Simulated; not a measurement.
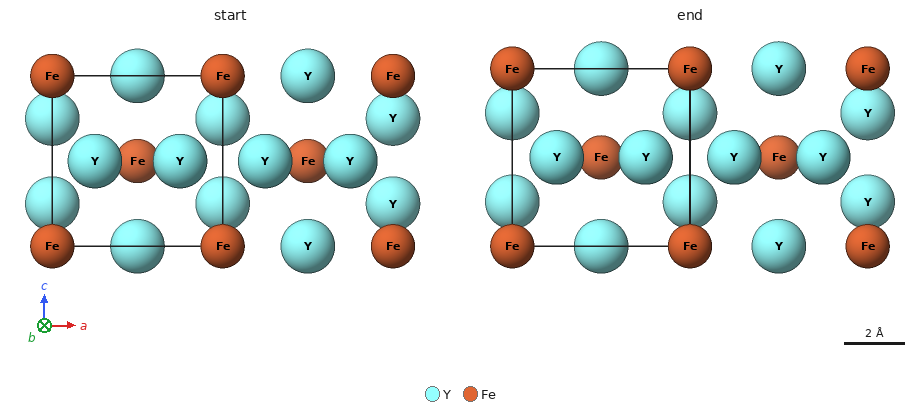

The structure of a crystal of Y₃Fe (built on the A15_223 type) (coarse preliminary run) before (left) and after (right) a relaxation, at one scale.

The picture is a spheres-only view of the cell of the calculation, repeated 2 × 1 × 1 with one cell outlined, seen along the b axis.

Case: A15 type (Pm-3n, No. 223).

These are results of DFT PBE, scalar-relativistic, plane waves, PAW, not measurements.

The input:
```yaml
crystal:
  lattice:
    - [5.7355387707, 0.0, 0.0]
    - [0.0, 5.7355387707, 0.0]
    - [0.0, 0.0, 5.7355387707]
  atoms:
    - { symbol: "Y", position: [0.0, 0.5, 0.25], spin: -0.14 }
    - { symbol: "Y", position: [0.0, 0.5, 0.75], spin: -0.14 }
    - { symbol: "Y", position: [0.25, 0.0, 0.5], spin: -0.14 }
    - { symbol: "Y", position: [0.75, 0.0, 0.5], spin: -0.14 }
    - { symbol: "Y", position: [0.5, 0.75, 0.0], spin: -0.14 }
    - { symbol: "Y", position: [0.5, 0.25, 0.0], spin: -0.14 }
    - { symbol: Fe, position: [0.0, 0.0, 0.0], spin: 2.75 }
    - { symbol: Fe, position: [0.5, 0.5, 0.5], spin: 2.75 }
basis:
  ecutwfc: 420
kpoints:
  mp_grid: { grid: [4, 4, 4] }
hamiltonian:
  xc: pbe
scf:
  occupations: { method: gaussian, width: 0.1 }
  lower_state_search: "off"
output:
  forces: true
  stress: true
  eigenvalues: true
  populations: true
magnetization:
  spin_polarized: true
relax:
  adjacent_minimum: "off"
  f_tol: 0.04
  max_steps: 70
  cell: { stress_tol: 0.4 }
```

Launched with:
```bash
dft run input.yaml --threads 1 --pin off --max-ram 2560MiB --backend cpu --events-out ev --progress --plain --runs-dir out
```

Q: What changed between the two?

A: Over 2 accepted moves (3 points after the start) the energy falls by 52.3 meV per atom. All forces vanish by symmetry, so only the cell relaxes. Pressure: 5.82 GPa at the start and −0.04 GPa at the end. At 1 point the geometry stayed and the basis and grid were re-selected for the new cell (energy shift of 0.4 meV per atom at most each time). The atoms keep their places relative to the cell (all moves are under 0.005 Å). The drawn cell changes as follows: a = b = c 5.736 → 5.983 Å (+4.3 %); the volume changes by +13.5 %. Near-neighbour distances that change, for instance: Y1–Y3 3.512 → 3.664 Å, Y1–Fe7 3.206 → 3.345 Å, Y1–Y2 2.868 → 2.991 Å. The space group stays Pm-3n (No. 223). The run took 2.4 min on 1 thread of AMD EPYC 7R43 64-Core Processor (Zen 3), on a shared host, peak memory 0.65 GiB.
